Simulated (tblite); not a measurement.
# C3H9NSSi: geometry relaxation

- system: C3H9NSSi
- method: GFN2-xTB geometry optimisation, gas phase (tblite 0.8.0)

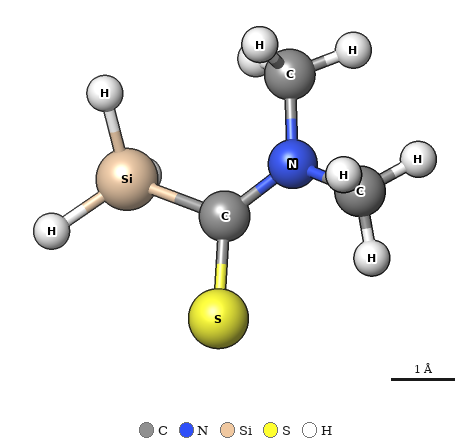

Figure 1. The structure as given in the input (ball-and-stick view, seen at a tilt).

The input
```
{"job": {"xc": "GFN2-xTB", "basis": "xTB", "kind": "relax"}, "charge": 0, "multiplicity": 1}
C     -0.521500     1.009400     0.943100
N     -0.584100    -0.232900     0.178200
C     -1.919100    -0.780200     0.004500
C      0.514300    -0.679600    -0.593400
Si     2.251700     0.156100    -0.570800
S      0.486300    -2.018300    -1.627600
H     -0.789900     1.839300     0.269300
H      0.465500     1.190500     1.374000
H     -1.240000     0.969100     1.772500
H     -2.480200    -0.722700     0.951400
H     -2.443500    -0.174800    -0.755900
H     -1.923900    -1.823700    -0.314600
H      3.027500    -0.263000     0.628000
H      2.092800     1.635400    -0.482100
H      3.059700    -0.096600    -1.798500
```

The first line tells a small driver script what to run in tblite; the rest is the geometry in Å.

Hardware: 1 CPU thread, shared host.

Launch command:
```bash
OMP_NUM_THREADS=1 python <driver script> task.json out
```

What the program printed
```
step      E/eV     max force
  0    -513.99841    2.497
  1    -514.11788    1.023
  2    -514.16429    0.648
  3    -514.21206    0.600
  4    -514.23242    0.357
  5    -514.24762    0.297
  6    -514.26220    0.475
  7    -514.27480    0.364
  8    -514.28146    0.188
  9    -514.28669    0.199
 10    -514.29221    0.254
 11    -514.29724    0.228
 12    -514.30068    0.117
 13    -514.30274    0.097
 14    -514.30448    0.134
 15    -514.30624    0.134
 16    -514.30742    0.067
 17    -514.30802    0.050
 18    -514.30847    0.067
 19    -514.30901    0.082
 20    -514.30953    0.064
 21    -514.30989    0.043
 22    -514.31012    0.041
 23    -514.31038    0.054
 24    -514.31079    0.073
 25    -514.31128    0.068
 26    -514.31169    0.048
 27    -514.31196    0.045
 28    -514.31217    0.043
 29    -514.31241    0.042
 30    -514.31269    0.043
 31    -514.31295    0.042
 32    -514.31318    0.041
 33    -514.31340    0.037
 34    -514.31367    0.045
 35    -514.31402    0.056
 36    -514.31449    0.065
 37    -514.31506    0.077
 38    -514.31566    0.064
 39    -514.31627    0.059
 40    -514.31692    0.069
 41    -514.31763    0.072
 42    -514.31834    0.092
 43    -514.31902    0.097
 44    -514.31980    0.090
 45    -514.32087    0.101
 46    -514.32232    0.121
 47    -514.32392    0.119
 48    -514.32524    0.131
 49    -514.32377    0.255
 50    -514.32747    0.121
 51    -514.32851    0.091
 52    -514.33028    0.068
 53    -514.33069    0.041
 54    -514.33089    0.041
 55    -514.33102    0.040
 56    -514.33118    0.038
 57    -514.33156    0.035
 58    -514.33174    0.037
 59    -514.33190    0.032
 60    -514.33201    0.028
 61    -514.33216    0.033
 62    -514.33234    0.040
 63    -514.33255    0.042
 64    -514.33276    0.034
 65    -514.33296    0.043
 66    -514.33314    0.034
 67    -514.33333    0.051
 68    -514.33355    0.045
 69    -514.33392    0.054
 70    -514.33424    0.069
 71    -514.33457    0.061
 72    -514.33486    0.036
 73    -514.33519    0.043
 74    -514.33558    0.047
 75    -514.33595    0.052
 76    -514.33622    0.045
 77    -514.33646    0.044
 78    -514.33674    0.049
 79    -514.33706    0.058
 80    -514.33734    0.060
 81    -514.33752    0.029
 82    -514.33758    0.018
 83    -514.33761    0.014
 84    -514.33764    0.011
 85    -514.33766    0.010
 86    -514.33767    0.010
 87    -514.33769    0.012
 88    -514.33771    0.011
 89    -514.33772    0.009
 90    -514.33774    0.012
 91    -514.33776    0.013
 92    -514.33778    0.014
 93    -514.33780    0.014
 94    -514.33783    0.012
 95    -514.33785    0.010
 96    -514.33787    0.011
 97    -514.33789    0.013
 98    -514.33790    0.013
 99    -514.33793    0.013
100    -514.33796    0.015
101    -514.33800    0.014
102    -514.33803    0.014
103    -514.33806    0.012
104    -514.33810    0.017
105    -514.33817    0.020
106    -514.33827    0.021
107    -514.33836    0.016
108    -514.33839    0.018
109    -514.33843    0.015
110    -514.33846    0.014
111    -514.33852    0.010
112    -514.33855    0.013
113    -514.33858    0.013
114    -514.33859    0.011
115    -514.33862    0.007
116    -514.33863    0.007
117    -514.33865    0.008
118    -514.33866    0.010
119    -514.33868    0.010
120    -514.33870    0.008
121    -514.33871    0.009
122    -514.33872    0.010
123    -514.33873    0.008
124    -514.33874    0.006
125    -514.33875    0.007
126    -514.33876    0.006
127    -514.33876    0.005
128    -514.33877    0.005
129    -514.33877    0.006
130    -514.33878    0.008
131    -514.33879    0.006
132    -514.33879    0.005
133    -514.33880    0.004
134    -514.33880    0.003
135    -514.33880    0.004
136    -514.33880    0.003
137    -514.33881    0.004
138    -514.33881    0.006
139    -514.33881    0.007
140    -514.33882    0.006
141    -514.33883    0.007
142    -514.33884    0.009
143    -514.33885    0.014
144    -514.33888    0.014
145    -514.33892    0.014
146    -514.33895    0.015
147    -514.33898    0.014
148    -514.33901    0.018
149    -514.33905    0.022
150    -514.33908    0.018
151    -514.33909    0.020
152    -514.33912    0.012
153    -514.33914    0.013
154    -514.33916    0.013
155    -514.33919    0.015
156    -514.33921    0.010
157    -514.33922    0.008
158    -514.33923    0.005
159    -514.33923    0.004
160    -514.33924    0.003
161    -514.33924    0.003
```

Trajectory as extended XYZ (Å, eV, eV/Å), 12 frames, from step=0 to step=161
```
15
Properties=species:S:1:pos:R:3:forces:R:3 step=0 energy=-513.99841
C    -0.5215    1.0094    0.9431   -0.1340  -0.2670  -0.4100
N    -0.5841   -0.2329    0.1782    1.9710  -1.0510  -1.1150
C    -1.9191   -0.7802    0.0045   -0.0870   0.3660  -0.0260
C     0.5143   -0.6796   -0.5934   -1.3780   0.2500   0.7780
Si    2.2517    0.1561   -0.5708    0.2400   0.2920   0.0030
S     0.4863   -2.0183   -1.6276   -0.4150   1.0890   1.0100
H    -0.7899    1.8393    0.2693    0.0740  -0.0100   0.3280
H     0.4655    1.1905    1.3740   -0.0900  -0.1600  -0.2420
H    -1.2400    0.9691    1.7725    0.1050  -0.0650  -0.2860
H    -2.4802   -0.7227    0.9514    0.2770   0.0540  -0.2740
H    -2.4435   -0.1748   -0.7559   -0.0330  -0.2550   0.1920
H    -1.9239   -1.8237   -0.3146    0.3720   0.1720  -0.0710
H     3.0275   -0.2630    0.6280   -0.3420  -0.0210  -0.3000
H     2.0928    1.6354   -0.4821   -0.0630  -0.3190  -0.0400
H     3.0597   -0.0966   -1.7985   -0.4960  -0.0750   0.4540
15
Properties=species:S:1:pos:R:3:forces:R:3 step=14 energy=-514.30448
C    -0.5033    1.0067    0.9180    0.0330   0.0390   0.0150
N    -0.5435   -0.2022    0.1389    0.0030  -0.0160  -0.0120
C    -1.8612   -0.7694   -0.0220   -0.0040  -0.0200  -0.0240
C     0.5053   -0.6398   -0.5654   -0.1310  -0.0230   0.0150
Si    2.2158    0.1939   -0.5338    0.0260  -0.0210  -0.0470
S     0.3938   -1.9768   -1.5426    0.0510   0.0780   0.0500
H    -0.7752    1.8729    0.3101   -0.0060   0.0850  -0.0350
H     0.4859    1.1629    1.3346    0.1080   0.0210   0.0240
H    -1.2131    0.9331    1.7399   -0.0470  -0.0390   0.0510
H    -2.3922   -0.7451    0.9298    0.0090  -0.0200  -0.0350
H    -2.4277   -0.2044   -0.7682   -0.0430  -0.0270   0.0220
H    -1.7645   -1.7982   -0.3614   -0.0050  -0.0380  -0.0310
H     2.9279   -0.2976    0.6466   -0.0350   0.0330   0.0260
H     2.0546    1.6538   -0.4830    0.0210  -0.0380   0.0040
H     2.8929   -0.1817   -1.7632    0.0200  -0.0150  -0.0230
15
Properties=species:S:1:pos:R:3:forces:R:3 step=29 energy=-514.31241
C    -0.5035    1.0198    0.9235   -0.0040   0.0150   0.0100
N    -0.5626   -0.1739    0.1179    0.0240   0.0120   0.0120
C    -1.8665   -0.7763   -0.0291   -0.0020   0.0040   0.0080
C     0.4910   -0.6172   -0.5710    0.0390   0.0120  -0.0100
Si    2.2158    0.1897   -0.5444    0.0040  -0.0020   0.0080
S     0.4071   -1.9680   -1.5287   -0.0040  -0.0100  -0.0200
H    -0.7754    1.9065    0.3406    0.0130  -0.0150   0.0040
H     0.4989    1.1532    1.3260   -0.0210   0.0240  -0.0090
H    -1.2027    0.9323    1.7565    0.0050  -0.0310  -0.0170
H    -2.3824   -0.7898    0.9293   -0.0010  -0.0030   0.0420
H    -2.4701   -0.2220   -0.7518   -0.0190   0.0200  -0.0130
H    -1.7401   -1.7958   -0.3894   -0.0100  -0.0160  -0.0200
H     2.8880   -0.2821    0.6687   -0.0160   0.0140  -0.0060
H     2.0913    1.6529   -0.5139   -0.0060  -0.0150  -0.0070
H     2.9069   -0.2213   -1.7561   -0.0020  -0.0100   0.0190
15
Properties=species:S:1:pos:R:3:forces:R:3 step=43 energy=-514.31902
C    -0.5101    1.0175    0.9161    0.0000  -0.0050  -0.0200
N    -0.5582   -0.1544    0.0784   -0.0100  -0.0670   0.0690
C    -1.8605   -0.7723   -0.0195   -0.0130   0.0080  -0.0040
C     0.4944   -0.5997   -0.6104   -0.0430  -0.0180   0.0040
Si    2.2273    0.1813   -0.5441   -0.0120   0.0100   0.0130
S     0.4008   -1.9389   -1.5850   -0.0180   0.0060  -0.0060
H    -0.8299    1.9056    0.3635    0.0260   0.0370  -0.0190
H     0.4942    1.1772    1.3015    0.0080   0.0180  -0.0240
H    -1.1921    0.8809    1.7567    0.0380   0.0000   0.0260
H    -2.2974   -0.8672    0.9765    0.0120  -0.0450  -0.0390
H    -2.5262   -0.1656   -0.6395    0.0020  -0.0250  -0.0110
H    -1.7523   -1.7594   -0.4689   -0.0110   0.0520  -0.0050
H     2.8100   -0.2055    0.7423    0.0210  -0.0030   0.0170
H     2.1147    1.6413   -0.6144   -0.0080   0.0270  -0.0170
H     2.9809   -0.3329   -1.6752    0.0080   0.0030   0.0170
15
Properties=species:S:1:pos:R:3:forces:R:3 step=58 energy=-514.33174
C    -0.4991    1.0115    0.9036   -0.0030   0.0100   0.0080
N    -0.5545   -0.1700    0.0812    0.0150   0.0200   0.0030
C    -1.8618   -0.7767   -0.0065    0.0230   0.0200  -0.0020
C     0.4835   -0.5927   -0.6442    0.0170  -0.0060   0.0160
Si    2.2231    0.1724   -0.5179   -0.0040  -0.0040  -0.0010
S     0.3610   -1.8693   -1.6946    0.0010  -0.0220   0.0040
H    -0.9012    1.8762    0.3652   -0.0160   0.0000   0.0040
H     0.5227    1.2322    1.2012    0.0060  -0.0100   0.0000
H    -1.1010    0.8551    1.8003    0.0010  -0.0090   0.0080
H    -2.2006   -1.0703    0.9885   -0.0040  -0.0130   0.0090
H    -2.5817   -0.0746   -0.4324   -0.0040   0.0060  -0.0200
H    -1.7938   -1.6570   -0.6422   -0.0310  -0.0110  -0.0180
H     2.6924   -0.0401    0.8564    0.0040   0.0150  -0.0080
H     2.1227    1.6075   -0.8022    0.0070   0.0050  -0.0010
H     3.0838   -0.4962   -1.4784   -0.0130  -0.0010  -0.0020
15
Properties=species:S:1:pos:R:3:forces:R:3 step=73 energy=-514.33519
C    -0.5012    0.9986    0.9176    0.0100   0.0120  -0.0060
N    -0.5536   -0.1698    0.0774   -0.0270   0.0150   0.0100
C    -1.8673   -0.7592   -0.0291   -0.0280   0.0040   0.0030
C     0.4928   -0.6116   -0.6232    0.0020   0.0100   0.0260
Si    2.2253    0.1752   -0.5186    0.0250  -0.0040   0.0030
S     0.3739   -1.9147   -1.6412    0.0340  -0.0080  -0.0110
H    -0.9518    1.8576    0.4085   -0.0170  -0.0150   0.0280
H     0.5262    1.2442    1.1712    0.0050   0.0110   0.0200
H    -1.0586    0.8084    1.8383    0.0190   0.0090  -0.0340
H    -2.2008   -1.1080    0.9503    0.0020  -0.0060   0.0110
H    -2.5826   -0.0232   -0.4034    0.0090   0.0040  -0.0080
H    -1.8243   -1.6026   -0.7153    0.0050   0.0010  -0.0100
H     2.7093    0.0509    0.8627   -0.0140  -0.0280  -0.0290
H     2.1307    1.5983   -0.8614   -0.0320  -0.0070  -0.0160
H     3.0776   -0.5360   -1.4556    0.0080   0.0020   0.0130
15
Properties=species:S:1:pos:R:3:forces:R:3 step=87 energy=-514.33769
C    -0.5023    0.9933    0.9321    0.0030   0.0000  -0.0030
N    -0.5544   -0.1618    0.0741    0.0020  -0.0040  -0.0050
C    -1.8718   -0.7405   -0.0502    0.0010  -0.0030  -0.0010
C     0.5015   -0.6245   -0.5980   -0.0010  -0.0060  -0.0010
Si    2.2302    0.1717   -0.5229   -0.0090  -0.0030   0.0000
S     0.3971   -1.9507   -1.5886   -0.0030   0.0010   0.0010
H    -1.0070    1.8424    0.4606   -0.0090   0.0080   0.0000
H     0.5253    1.2711    1.1482    0.0070   0.0040  -0.0030
H    -1.0127    0.7698    1.8719    0.0010  -0.0030   0.0040
H    -2.2008   -1.1425    0.9107    0.0050   0.0030  -0.0010
H    -2.5828    0.0206   -0.3785   -0.0010  -0.0030  -0.0010
H    -1.8372   -1.5455   -0.7822    0.0000   0.0040   0.0030
H     2.7175    0.0964    0.8589   -0.0020   0.0000   0.0010
H     2.0976    1.5745   -0.9314    0.0040  -0.0020   0.0060
H     3.0955   -0.5663   -1.4264    0.0030   0.0040   0.0000
15
Properties=species:S:1:pos:R:3:forces:R:3 step=102 energy=-514.33803
C    -0.5015    0.9957    0.9274   -0.0030   0.0000   0.0010
N    -0.5561   -0.1549    0.0634   -0.0030   0.0040  -0.0010
C    -1.8724   -0.7378   -0.0527   -0.0010   0.0020  -0.0010
C     0.5005   -0.6248   -0.6026   -0.0010  -0.0060   0.0070
Si    2.2311    0.1664   -0.5197   -0.0040   0.0060   0.0010
S     0.3948   -1.9566   -1.5851    0.0030  -0.0010  -0.0070
H    -1.0362    1.8376    0.4759   -0.0010  -0.0060   0.0000
H     0.5264    1.2919    1.1163   -0.0060   0.0050  -0.0050
H    -0.9808    0.7571    1.8803    0.0020   0.0000   0.0000
H    -2.1879   -1.1539    0.9068    0.0010  -0.0010   0.0030
H    -2.5914    0.0234   -0.3622    0.0040   0.0090   0.0010
H    -1.8446   -1.5326   -0.7955    0.0080  -0.0070  -0.0010
H     2.7032    0.0994    0.8676    0.0070  -0.0110   0.0040
H     2.1028    1.5689   -0.9292    0.0060   0.0050  -0.0080
H     3.1077   -0.5716   -1.4126   -0.0110   0.0010   0.0040
15
Properties=species:S:1:pos:R:3:forces:R:3 step=117 energy=-514.33865
C    -0.5068    1.0026    0.9188   -0.0050   0.0030   0.0030
N    -0.5585   -0.1461    0.0528   -0.0040   0.0000   0.0070
C    -1.8726   -0.7347   -0.0564   -0.0040   0.0010   0.0020
C     0.5016   -0.6235   -0.6016   -0.0030   0.0000  -0.0020
Si    2.2346    0.1603   -0.5099    0.0080   0.0010  -0.0010
S     0.4008   -1.9637   -1.5729   -0.0020  -0.0050  -0.0060
H    -1.1000    1.8198    0.4970   -0.0030   0.0050   0.0010
H     0.5155    1.3432    1.0548   -0.0030  -0.0020   0.0000
H    -0.9261    0.7440    1.8949    0.0000   0.0010   0.0040
H    -2.1843   -1.1466    0.9065    0.0030  -0.0010  -0.0020
H    -2.5943    0.0237   -0.3666    0.0020  -0.0030  -0.0040
H    -1.8438   -1.5337   -0.7950    0.0040   0.0030   0.0020
H     2.7080    0.0546    0.8747    0.0010   0.0010  -0.0050
H     2.1224    1.5719   -0.8939    0.0030   0.0020  -0.0010
H     3.0990   -0.5638   -1.4252    0.0010  -0.0040   0.0030
15
Properties=species:S:1:pos:R:3:forces:R:3 step=131 energy=-514.33879
C    -0.5100    1.0053    0.9191    0.0000  -0.0020   0.0000
N    -0.5598   -0.1422    0.0512    0.0000   0.0010  -0.0060
C    -1.8721   -0.7356   -0.0562    0.0020   0.0010   0.0010
C     0.5000   -0.6178   -0.6052    0.0000  -0.0010  -0.0020
Si    2.2372    0.1574   -0.5084   -0.0050   0.0000  -0.0020
S     0.3969   -1.9538   -1.5828    0.0020   0.0030   0.0000
H    -1.1213    1.8149    0.5084    0.0010  -0.0010   0.0000
H     0.5097    1.3596    1.0385   -0.0020  -0.0010   0.0000
H    -0.9100    0.7397    1.9016    0.0020   0.0000   0.0020
H    -2.1747   -1.1598    0.9041   -0.0050   0.0020  -0.0010
H    -2.5991    0.0221   -0.3549   -0.0010   0.0000   0.0020
H    -1.8436   -1.5267   -0.8034    0.0030   0.0000   0.0030
H     2.7006    0.0618    0.8798    0.0020   0.0000   0.0060
H     2.1382    1.5663   -0.9053   -0.0010   0.0000  -0.0020
H     3.1037   -0.5830   -1.4084    0.0030  -0.0020  -0.0020
15
Properties=species:S:1:pos:R:3:forces:R:3 step=146 energy=-514.33895
C    -0.5093    1.0010    0.9240   -0.0010   0.0040   0.0070
N    -0.5609   -0.1415    0.0503    0.0010   0.0030   0.0020
C    -1.8732   -0.7347   -0.0562    0.0030  -0.0060  -0.0010
C     0.4983   -0.6123   -0.6106   -0.0030   0.0020  -0.0090
Si    2.2380    0.1563   -0.5069    0.0070   0.0010   0.0010
S     0.3928   -1.9336   -1.6071   -0.0040  -0.0120  -0.0030
H    -1.1337    1.8071    0.5257    0.0040  -0.0070   0.0050
H     0.5090    1.3637    1.0303   -0.0070   0.0020   0.0020
H    -0.8930    0.7264    1.9107    0.0030   0.0070  -0.0010
H    -2.1876   -1.1307    0.9122   -0.0050   0.0110   0.0040
H    -2.5969    0.0137   -0.3863    0.0110  -0.0050   0.0060
H    -1.8363   -1.5476   -0.7787    0.0000  -0.0040  -0.0140
H     2.6956    0.0714    0.8846   -0.0050  -0.0020  -0.0050
H     2.1455    1.5616   -0.9168   -0.0030   0.0060   0.0000
H     3.1075   -0.5928   -1.3972   -0.0010  -0.0010   0.0060
15
Properties=species:S:1:pos:R:3:forces:R:3 step=161 energy=-514.33924
C    -0.5067    0.9935    0.9328    0.0000  -0.0010  -0.0010
N    -0.5616   -0.1369    0.0434    0.0000  -0.0020   0.0020
C    -1.8741   -0.7296   -0.0627    0.0000  -0.0010   0.0000
C     0.4955   -0.6043   -0.6233    0.0000   0.0010   0.0010
Si    2.2389    0.1537   -0.5036   -0.0010  -0.0010   0.0010
S     0.3841   -1.9131   -1.6361    0.0000   0.0010   0.0000
H    -1.1903    1.7736    0.5849    0.0000   0.0010   0.0010
H     0.4981    1.4023    0.9822    0.0000   0.0010   0.0000
H    -0.8163    0.6909    1.9375    0.0010   0.0020   0.0000
H    -2.2079   -1.0794    0.9167   -0.0010   0.0010   0.0000
H    -2.5886    0.0059   -0.4386    0.0000   0.0000   0.0010
H    -1.8276   -1.5721   -0.7501    0.0000  -0.0010  -0.0010
H     2.6736    0.0875    0.8960   -0.0010  -0.0020   0.0010
H     2.1617    1.5537   -0.9351    0.0000   0.0000  -0.0020
H     3.1167   -0.6178   -1.3658    0.0020   0.0010  -0.0010
```

Summary

```json
{"quantity": "outcome", "value": "converged"}
{"quantity": "total energy", "value": "−514.3392 eV"}
{"quantity": "wall time", "value": "0.91 s"}
{"quantity": "peak memory", "value": "0.18 GiB"}
```

Hardware used: one thread of Intel Xeon Platinum 8488C. The machine was shared with other jobs.
